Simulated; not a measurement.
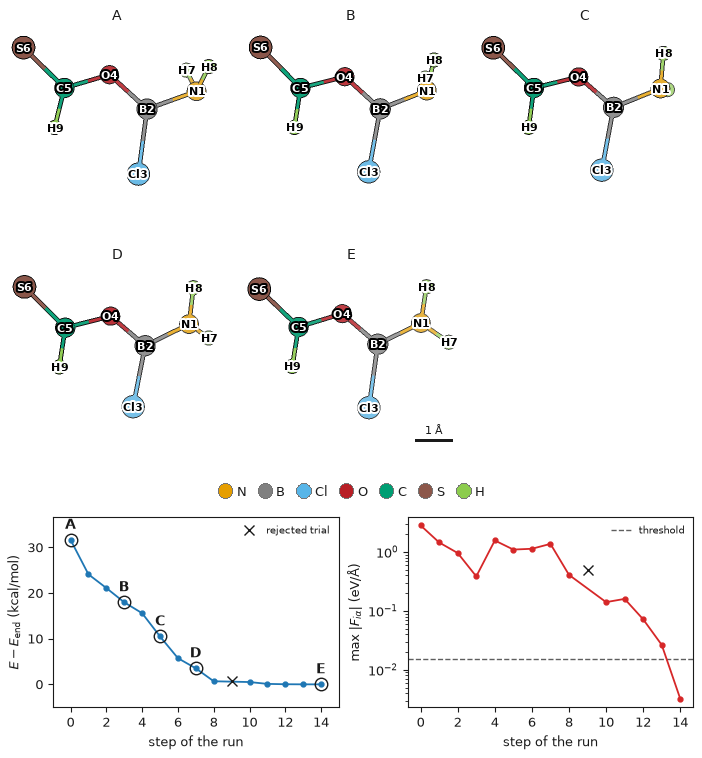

Frames of a relaxation of CH3BClNOS, marked on the history of the run. Style: ball-and-stick. Shown at a tilt.

The run was meant to prepare an end point of a later path (inversion) calculation, from a guessed geometry; whether the relaxed structure still is that end point isn't judged here.

Method: RKS PBE/def2-SVP.

Input
```yaml
crystal:
  periodic: [false, false, false]
  atoms:
    - { symbol: "N", position_ang: [0.3805, -2.057, -0.4007] }
    - { symbol: B, position_ang: [0.2084, -0.6784, 0.301] }
    - { symbol: Cl, position_ang: [0.5926, -0.5816, 2.088] }
    - { symbol: O, position_ang: [-0.1599, 0.5364, -0.4645] }
    - { symbol: C, position_ang: [-0.369, 1.7803, 0.097] }
    - { symbol: S, position_ang: [-0.8665, 3.0579, -0.8054] }
    - { symbol: H, position_ang: [-0.5775, -2.2212, -0.8205] }
    - { symbol: H, position_ang: [1.032, -1.8573, -1.2159] }
    - { symbol: H, position_ang: [-0.1521, 1.9746, 1.204] }
basis:
  gaussian: { orbitals: def2-SVP }
hamiltonian:
  xc: pbe
relax:
  f_tol: 0.015
  max_steps: 40
output:
  orbitals: {}
```

Command:
```bash
dft run input.yaml --threads 2 --pin off --max-ram 3072MiB --backend cpu --events-out ev --progress --plain --runs-dir out
```

Q: What happens along the run?

A: After 13 accepted moves (14 points after the start) the energy has fallen by 31.7 kcal/mol. The largest force component goes from 2.8 to 0.0032 eV/Å. The line search rejected the trial step at point 9 of the run, counted from 0. H7 moves most after the best rigid fit: 1.33 Å. Largest moves by element: H 1.33 Å, Cl 0.37 Å, N 0.35 Å, S 0.28 Å, B 0.14 Å, C 0.07 Å. Among the contacts that change: N1–B2 1.556 → 1.398 Å, B2–O4 1.482 → 1.399 Å, B2–Cl3 1.830 → 1.784 Å, N1–H7 1.059 → 1.018 Å. Bond angles that change, for instance: B2–N1–H7 102.5° → 123.0°, B2–N1–H8 104.3° → 121.6°, H7–N1–H8 106.2° → 115.4°. Cost: 39 s on 2 threads of Arm Neoverse V2 (shared host), peak memory 0.21 GiB. From step 0 to 3: H8 moves most (0.31 Å), energy −13.7 kcal/mol. From step 3 to 5: H7 moves most (0.39 Å), energy −7.49 kcal/mol. From step 5 to 7: H7 moves most (0.39 Å), energy −6.99 kcal/mol. From step 7 to 14: S and H atoms move most (0.35 Å), energy −3.50 kcal/mol.

| step | E − E(0), kcal/mol | largest force component, eV/Å | note |
| --- | --- | --- | --- |
| 0 | 0.00 | 2.8148 |  |
| 1 | -7.56 | 1.4458 |  |
| 2 | -10.56 | 0.9565 |  |
| 3 | -13.68 | 0.3843 |  |
| 4 | -16.08 | 1.5627 |  |
| 5 | -21.17 | 1.0955 |  |
| 6 | -25.93 | 1.1304 |  |
| 7 | -28.17 | 1.3690 |  |
| 8 | -30.99 | 0.4075 |  |
| 9 | -30.98 | 0.4868 | rejected |
| 10 | -31.16 | 0.1405 |  |
| 11 | -31.57 | 0.1594 |  |
| 12 | -31.64 | 0.0718 |  |
| 13 | -31.67 | 0.0265 |  |
| 14 | -31.67 | 0.0032 |  |
